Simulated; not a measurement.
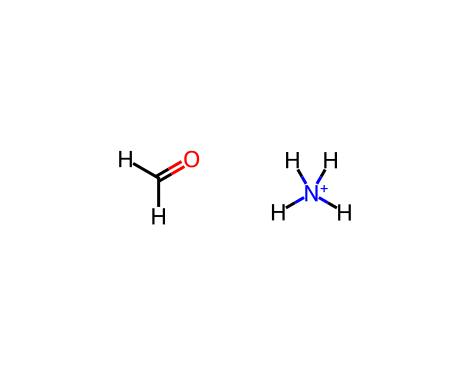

Simulated data, not a measurement (program: the program).

Skeletal drawing of a molecule. The species has charge +1 and is a spin singlet.

### Transcribe the drawing into SMILES.

C=O.[NH4+]

### What is the molecular formula?

CH6NO, charge +1.

Time and hardware: the run behind this (9 atoms in its input) took 9 s on 2 threads (processor not recorded). The program was a development build.
